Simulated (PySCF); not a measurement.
## C6H12O: NMR shielding calculation

C6H12O, SMILES OC1CCCCC1, computed with GIAO PBE0/pcSseg-1 NMR shielding, non-relativistic, IEF-PCM water (PySCF 2.14.0).

The geometry comes from this level: PBE0-D3(BJ)/def2-SVP. Figures and captions count atoms from 1; the log counts them from 0 in places.

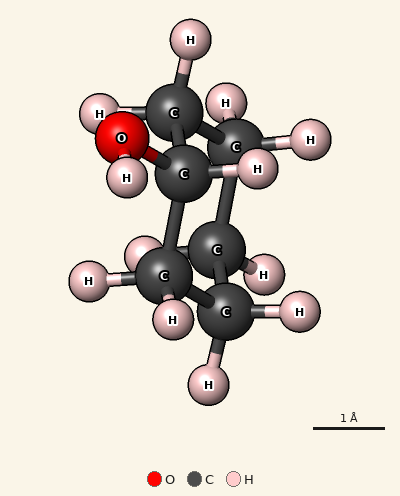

The structure (ball-and-stick view, seen at an oblique angle).

### Input file
```
{"job": {"xc": "PBE0", "basis": "pcSseg-1", "solvent": "water", "kind": "nmr", "pop": false}, "charge": 0, "multiplicity": 1}
O      2.532859     0.618126    -0.160743
C      1.226600     0.202102    -0.474156
C      0.444963     1.428507    -0.913830
C     -1.006333     1.087907    -1.231753
C     -1.689656     0.398546    -0.054899
C     -0.908459    -0.832155     0.394872
C      0.542503    -0.480697     0.705844
H      3.027944    -0.153533     0.133342
H      1.240452    -0.515005    -1.324992
H      0.949901     1.885001    -1.779593
H      0.493131     2.167258    -0.094327
H     -1.041186     0.420577    -2.112126
H     -1.555005     1.999752    -1.516570
H     -1.761950     1.108712     0.788617
H     -2.723399     0.121932    -0.318143
H     -1.385388    -1.295026     1.273591
H     -0.936031    -1.592302    -0.407109
H      0.592096     0.209457     1.566715
H      1.107583    -1.385792     0.991765
```

The first line tells a small driver script what to run in PySCF; the rest is the geometry in Å.

Command:
```bash
OMP_NUM_THREADS=1 python <driver script> task.json out
```

### Log
```
coarse grid: 15048 points
cycle   1  E = -310.5598667678  dE =  7.700e-01  |g| = 6.457e-01  |ddm| = 3.695e+00
cycle   2  E = -310.5158611841  dE =  4.401e-02  |g| = 8.268e-01  |ddm| = 1.237e+00
cycle   3  E = -310.6446363340  dE = -1.288e-01  |g| = 5.506e-02  |ddm| = 7.463e-01
cycle   4  E = -310.6450181570  dE = -3.818e-04  |g| = 3.156e-02  |ddm| = 6.039e-02
cycle   5  E = -310.6452407541  dE = -2.226e-04  |g| = 5.028e-03  |ddm| = 2.999e-02
cycle   6  E = -310.6452461786  dE = -5.425e-06  |g| = 6.931e-04  |ddm| = 5.025e-03
final grid: 142920 points
cycle   7  E = -310.6987395559  dE = -3.868e-05  |g| = 1.031e-02  |ddm| = 3.054e-02
cycle   8  E = -310.6987193226  dE =  2.023e-05  |g| = 1.437e-02  |ddm| = 1.965e-02
cycle   9  E = -310.6987635611  dE = -4.424e-05  |g| = 7.968e-04  |ddm| = 1.144e-02
cycle  10  E = -310.6987636774  dE = -1.163e-07  |g| = 2.445e-04  |ddm| = 8.193e-04
cycle  11  E = -310.6987636886  dE = -1.122e-08  |g| = 3.919e-05  |ddm| = 2.191e-04
cycle  12  E = -310.6987636889  dE = -3.267e-10  |g| = 5.607e-06  |ddm| = 4.898e-05
```

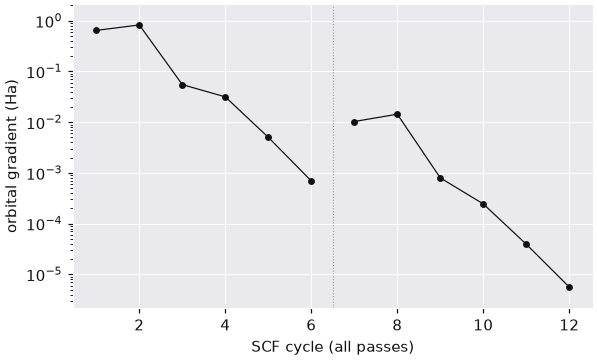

Convergence of the self-consistent field: orbital gradient against the SCF cycle. The dotted line marks the change from a coarse to the final integration grid. The first 6 cycles use a coarse grid, the final grid takes over at cycle 7, and the field converges after 12 cycles in all.

```
converged SCF energy = -310.6987636889

GIAO shielding tensors (ppm)
atom      isotropic    diamagn.    paramagn.     s11        s22        s33       span
  0 O      274.821     389.016    -114.195    232.493    274.564    317.405     84.912
  1 C      113.102     244.900    -131.798     92.445     98.352    148.509     56.065
  2 C      148.831     246.997     -98.166    139.120    147.677    159.696     20.577
  3 C      158.269     246.533     -88.263    153.426    155.028    166.354     12.928
  4 C      157.323     246.573     -89.250    153.144    157.874    160.951      7.808
  5 C      158.373     247.000     -88.627    152.703    154.894    167.522     14.819
  6 C      145.409     248.002    -102.593    133.793    142.611    159.824     26.031
  7 H       30.126      31.066      -0.940     21.031     26.518     42.830     21.799
  8 H       27.838      31.253      -3.415     23.884     28.728     30.902      7.017
  9 H       29.456      29.218       0.239     24.937     28.075     35.356     10.419
 10 H       30.300      30.345      -0.045     27.207     28.922     34.771      7.565
 11 H       30.023      29.825       0.199     26.125     28.030     35.915      9.790
 12 H       29.606      28.371       1.235     24.435     27.500     36.882     12.447
 13 H       30.245      30.069       0.176     26.570     28.033     36.132      9.562
 14 H       29.785      28.946       0.839     25.018     27.518     36.818     11.800
 15 H       29.648      29.732      -0.084     24.493     27.546     36.906     12.414
 16 H       30.029      30.740      -0.711     26.146     28.095     35.844      9.698
 17 H       30.285      31.255      -0.970     27.336     28.960     34.559      7.223
 18 H       29.500      31.067      -1.566     25.111     28.309     35.082      9.971
```

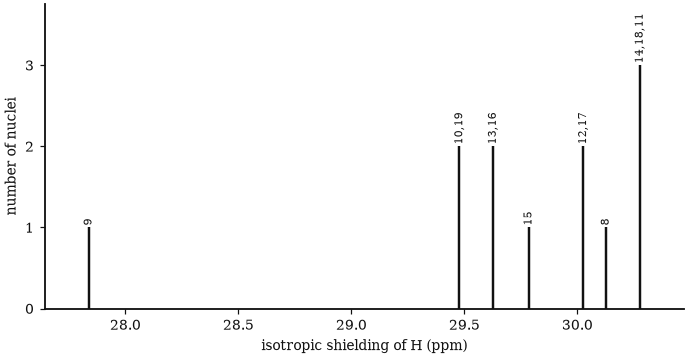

Isotropic shieldings of the hydrogen nuclei in this fixed geometry, labelled by atom number; shielding grows to the right, so chemical shift grows to the left. The least shielded is H9 (27.8 ppm), the most shielded H11 (30.3 ppm).

### Summary

- outcome: converged
- total energy: −310.698764 hartree
- HOMO: −7.61 eV
- LUMO: 1.62 eV
- dipole moment: 2.12 D
- isotropic shielding, O: 274.8 ppm
- isotropic shielding, C: 113.1 to 158.4 ppm
- isotropic shielding, H: 27.8 to 30.3 ppm
- hardware: 1 CPU thread, shared host
- wall time: 26 s
- peak memory: 1.1 GiB

Hardware: one thread of Arm Neoverse V2. The machine was shared with other jobs.
